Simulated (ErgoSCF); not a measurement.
**A workflow on CdF2 (SMILES [F][Cd][F])**

We compute a single-point energy (singlet CdF2, HF/STO-3G), then a single-point energy (doublet F, UHF/STO-3G), then the energy (doublet CdF, UHF/STO-3G), then a single-point energy (doublet F, UHF/STO-3G), then the energy (doublet CdF, UHF/STO-3G) of CdF2 and its partners. 

The results are computed with ErgoSCF 3.8.

8 further runs of the same task are left out: 3 that didn't finish, 5 set aside as unsound or not needed.

## (1) The structure to begin with

CdF2: 3 atoms, total charge 0, spin state singlet. As SMILES, `[F][Cd][F]`. The coordinates come from a PBE0-D4/def2-TZVP relaxation.

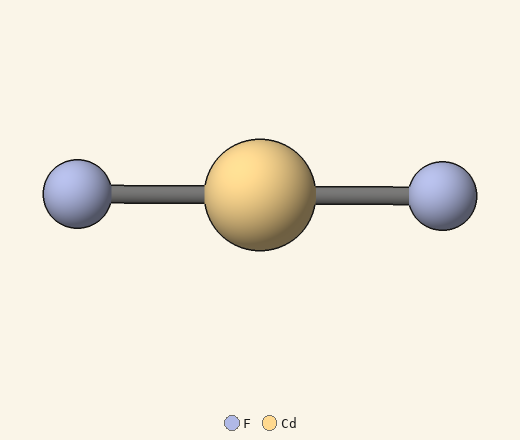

The structure, seen from a chosen angle (fluorine light blue, cadmium orange).

## (2) The energy at HF/STO-3G (run 1)

ergo.in reads:

```
set_nthreads("env")
molecule_inline Angstrom
F      1.458700     0.853100     0.883600
Cd    -0.003700    -0.021500    -0.004400
F     -1.465900    -0.896300    -0.892400
EOF
scf.output_mulliken_pop = 1
scf.max_number_of_iterations = 150
tmpdir = "."
basis = "STO-3G"
charge = 0
scf.use_diagonalization = 1
run "HF"
```

The basis set STO-3G is read from a file made from the Basis Set Exchange's data (not shown).

Command:

```bash
$ ergo < ergo.in
```

Log:

```text
[...]
INSC SCF_general constructor, number of basis functions: 37
[...]
INSC Energy   1 =      -5738.54626569588
[...]
INDE E_LUMO =          0.32956372828
[...]
INSC Energy  10 =      -5607.68700115232  ( diff     -0.000000000060027 )
[...]
RESC CONVERGED after  10 iterations.
RESC FINAL ENERGY:      -5607.68700115232
[...]
INSC SCF: dipole_moment_x [atomic units] =      -0.00016270
INSC SCF: dipole_moment_y [atomic units] =       0.00015791
INSC SCF: dipole_moment_z [atomic units] =      -0.00000182
[...]
```

Wall time 4.8 s (1 thread of Arm Neoverse V1, shared host); peak memory 0.26 GiB.

## (3) The F atom (run 2)

job.ego reads:

```
set_nthreads(1)
molecule_inline Angstrom
F        1.458700       0.853100       0.883600
EOF
basis = "STO-3G"
scf.use_diagonalization = 1
scf.max_number_of_iterations = 150
spin_polarization = 1
tmpdir = "."
scf.output_mulliken_pop = 1
run "HF"
```

The basis set STO-3G is read from a file made from the Basis Set Exchange's data (not shown).

Run the same way, it converges to -97.98651 Eh (log not shown).

## (4) CdF (run 3)

input.ego reads:

```
set_nthreads("env")
molecule_inline Angstrom
Cd -0.003700 -0.021500 -0.004400
F  -1.465900 -0.896300 -0.892400
EOF
basis = "STO-3G"
tmpdir = "."
scf.output_mulliken_pop = 1
spin_polarization = 1
scf.use_diagonalization = 1
scf.max_number_of_iterations = 150
run "HF"
```

The basis set STO-3G is read from a file made from the Basis Set Exchange's data (not shown).

Command:

```bash
$ ergo input.ego
```

Log:

```text
[...]
INSC SCF_general constructor, number of basis functions: 32
[...]
INSC Energy   1 =      -5637.87725719505
[...]
INDE E_LUMO =          0.23988179977
[...]
INSC Energy  14 =      -5509.58343390734  ( diff     -0.000000000110958 )
[...]
RESC CONVERGED after  14 iterations.
RESC FINAL ENERGY:      -5509.58343390734
RESC FINAL <S2> =          0.77197727630
[...]
INSC SCF: dipole_moment_x [atomic units] =       0.76978449
INSC SCF: dipole_moment_y [atomic units] =       0.46054402
INSC SCF: dipole_moment_z [atomic units] =       0.46749325
[...]
```

It took 6.9 s on 1 thread of Arm Neoverse V1, shared host; peak memory 0.26 GiB.

## (5) F among ghost functions, same level (run 4)

ergo.in reads:

```
set_nthreads("env")
molecule_inline Angstrom
F        1.458700       0.853100       0.883600
EOF
ghost_inline Angstrom
Cd -0.003700 -0.021500 -0.004400
F  -1.465900 -0.896300 -0.892400
EOF
ghost_basis = "STO-3G"
basis = "STO-3G"
spin_polarization = 1
scf.max_number_of_iterations = 150
tmpdir = "."
scf.use_diagonalization = 1
charge = 0
scf.output_mulliken_pop = 1
run "HF"
```

The basis set STO-3G is read from a file made from the Basis Set Exchange's data (not shown).

Run the same way, it converges to -98.01253 Eh (log not shown).

## (6) CdF among ghost functions, same level (run 5)

input.ego reads:

```
set_nthreads("env")
tmpdir = "."
basis = "STO-3G"
scf.max_number_of_iterations = 150
spin_polarization = 1
scf.use_diagonalization = 1
charge = 0
scf.output_mulliken_pop = 1
molecule_inline Angstrom
Cd    -0.003700    -0.021500    -0.004400
F     -1.465900    -0.896300    -0.892400
EOF
ghost_inline Angstrom
F      1.458700     0.853100     0.883600
EOF
ghost_basis = "STO-3G"
run "HF"
```

The basis set STO-3G is read from a file made from the Basis Set Exchange's data (not shown).

Command:

```bash
$ ergo input.ego
```

Log:

```text
[...]
INSC SCF_general constructor, number of basis functions: 37
[...]
INSC Energy   1 =      -4997.77846362219
[...]
INDE E_LUMO =          0.23530642753
[...]
INSC Energy  16 =      -5509.59719889289  ( diff     -0.000000000006366 )
[...]
RESC CONVERGED after  16 iterations.
RESC FINAL ENERGY:      -5509.59719889289
RESC FINAL <S2> =          0.77124215613
[...]
INSC SCF: dipole_moment_x [atomic units] =       0.70094503
INSC SCF: dipole_moment_y [atomic units] =       0.41938033
INSC SCF: dipole_moment_z [atomic units] =       0.42569488
ERMA Exception (char*) caught in es_run: 'Error in get_mulliken_charges: all basis functions are not centered on atoms.'
```

Standard output:

```text
Exception (char*) caught in es_run: 'Error in get_mulliken_charges: all basis functions are not centered on atoms.'
Inline main molecule with 2 atoms.
Inline ghost molecule with 1 atoms.
Releasing old simple primitive list
```

Run time: 11 s. Hardware: 1 thread of Arm Neoverse V1, shared host; peak memory 0.26 GiB.

## (7) Results

```
                                                                                                            quantity           value
                                                                                               singlet: total energy  -5607.68700 Eh
                                                                                              singlet: dipole moment          0.00 D
                                                                                                F atom: total energy    -97.98651 Eh
                                                                                               F atom: dipole moment          0.00 D
                                                                                                        F atom: ⟨S²⟩           0.750
                                                                                                   CdF: total energy  -5509.58343 Eh
                                                                                                  CdF: dipole moment          2.57 D
                                                                                                           CdF: ⟨S²⟩           0.772
                                                                               F among ghost functions: total energy    -98.01253 Eh
                                                                              F among ghost functions: dipole moment          0.45 D
                                                                                       F among ghost functions: ⟨S²⟩           0.750
                                                                             CdF among ghost functions: total energy  -5509.59720 Eh
                                                                            CdF among ghost functions: dipole moment          2.34 D
                                                                                     CdF among ghost functions: ⟨S²⟩           0.771
              interaction energy of the rigid parts F and CdF (parts in their own basis; closest atoms 1.92 Å apart)       -3.185 eV
interaction energy of the rigid parts F and CdF (parts in the whole basis, counterpoise; closest atoms 1.92 Å apart)       -2.103 eV
```

What this shows: The interaction energy of the rigid parts F and CdF (parts in their own basis; closest atoms 1.92 Å apart) is −3.19 eV (−73 kcal/mol): the parts attract. Without counterpoise this holds the superposition error of the basis. The interaction energy of the rigid parts F and CdF (parts in the whole basis, counterpoise; closest atoms 1.92 Å apart) is −2.10 eV (−48 kcal/mol): the parts attract. The basis-set superposition error is 104.5 kJ/mol. Mulliken charges (singlet) run from -0.33 on F3 to +0.65 on Cd2. Relativity is left out (singlet) although the molecule holds a heavy atom. Relativity is left out (CdF) although the molecule holds a heavy atom.
